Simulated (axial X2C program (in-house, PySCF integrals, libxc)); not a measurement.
**Relativistic diatomic calculation for CoC⁺**

CoC⁺. The reference is closed-shell CoC⁺; the roots are vertical excitation energies. The distance is the PBE0 minimum at charge 1. Computed at this level: EOM-EE-CCSD, two-component X2C with atomic mean-field Coulomb and Gaunt terms, Co dyall-acv3z, C dyall-av3z (cores contracted) (axial X2C program (in-house, PySCF integrals, libxc)).

Input file:
```
{"zs": [27, 6], "q": 1, "bas": ["dyall-acv3z", "dyall-av3z"], "r0": 1.7, "eom": "ee", "thr": -2.0, "nmax": 88}
```

The line is the task of a batch: nuclear charges, charge, bases, a first guess of the distance and further settings. This report covers the levels named above. The log is that of the reference distance 1.604 Å.

Launched within a batch (the task file carries these settings):
```bash
python <driver script> task.json out
```

Output:
```
two-component X2C + atomic mean field  HF
basis functions 182  fitting functions 949  grid points 5075
iter        total energy     max residual
   1      -1428.685624226     1.32e-01
   2      -1428.707785524     1.90e-02
   3      -1428.672852320     6.65e-02
   4      -1428.713729469     1.18e-02
   5      -1428.716216302     4.00e-03
   6      -1428.717927669     4.70e-03
   7      -1428.713684243     2.55e-03
   8      -1428.711785183     2.66e-03
   9      -1428.711945794     1.36e-03
  10      -1428.711862580     1.28e-03
  11      -1428.711446866     8.69e-04
  12      -1428.711436638     3.14e-04
  13      -1428.711441940     3.71e-04
  14      -1428.711431175     1.38e-04
  15      -1428.711430058     1.29e-04
  16      -1428.711431205     1.13e-04
  17      -1428.711432681     8.61e-05
  18      -1428.711433977     4.61e-05
  19      -1428.711434441     1.58e-05
  20      -1428.711434511     6.42e-06
  21      -1428.711434522     3.83e-06
  22      -1428.711434523     1.53e-06
converged
one-electron -2076.79310054  Coulomb 658.20132719  exact exchange -63.16811725  xc functional 0.00000000  nuclear repulsion 53.44557866  atomic mean-field constant -0.39712258
correlated 12  virtual 292  natural virtual 88  E(MP2) -0.967949245  MP2 remainder -0.085112542
iter   CCSD correlation   residual
   1     -0.300439978   1.23e+00
   2     -0.589689840   1.36e+00
   3     -0.596088640   2.07e-01
   4     -0.586250726   6.87e-02
   5     -0.588194271   3.89e-02
   6     -0.593658986   2.56e-02
   7     -0.593797856   4.32e-03
   8     -0.593368343   2.94e-03
   9     -0.593338345   9.15e-04
  10     -0.593353945   4.57e-04
  11     -0.593352870   2.85e-04
  12     -0.593346326   1.46e-04
  13     -0.593352068   8.89e-05
  14     -0.593347840   4.03e-05
  15     -0.593348507   2.27e-05
  16     -0.593349973   1.46e-05
  17     -0.593349200   1.18e-05
  18     -0.593349401   9.52e-06
  19     -0.593349590   7.69e-06
  20     -0.593349261   5.84e-06
  21     -0.593349159   4.20e-06
  22     -0.593349325   2.86e-06
  23     -0.593349164   1.90e-06
  24     -0.593349155   1.23e-06
(T) -0.05328994258383448  T1 0.0580  D1 0.0966  max T2 0.106
EOM-EE-CCSD roots
2*Omega      energy/Eh   energy/eV  one-particle weight
    0       0.04878344      1.3275      0.920
    0       0.04900642      1.3335      0.920
    0       0.06653838      1.8106      0.962
    0       0.11075914      3.0139      0.949
    0       0.11078062      3.0145      0.948
    2       0.01114311      0.3032      0.923
    2       0.04600551      1.2519      0.921
    2       0.06586800      1.7924      0.956
    2       0.07183960      1.9549      0.900
    4       0.00869451      0.2366      0.923
    4       0.02731932      0.7434      0.903
    4       0.04340250      1.1810      0.921
    6       0.00675526      0.1838      0.923
```

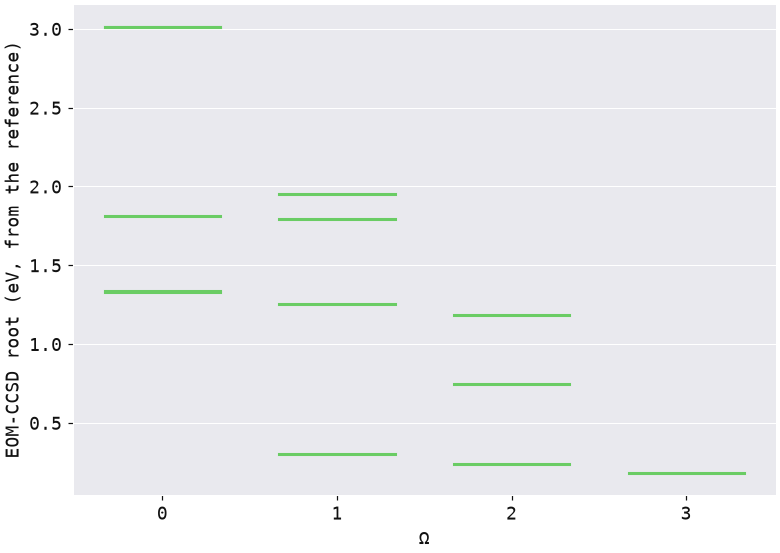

*EOM-CCSD roots by Ω at 1.60 Å.*

The lowest has Ω = 3 and lies at 0.184 eV, with one-particle weight 0.92.

Key numbers:

```
                                                                                                          quantity                                                                  value
                                                                                                           outcome                                                              converged
                                                                                   HF energy of the reference CoC⁺                                                    −1428.71143 hartree
                                                                                  MP2 energy of the reference CoC⁺                                                    −1429.67938 hartree
CCSD energy of the reference CoC⁺ (with the MP2 share of the virtual spinors left out of the coupled-cluster step)                                                    −1429.38990 hartree
                                                                              CCSD(T) energy of the reference CoC⁺                                                    −1429.44319 hartree
                                          T1 diagnostic (spinor form; for a closed shell √2 times the usual value)                                                                  0.058
                                                                                                          hardware  1 thread of Arm Neoverse V2, 256 GiB of memory available, shared host
                                                                                                         wall time                                                                   48 s
                                                                                                       peak memory                                                               0.73 GiB
```
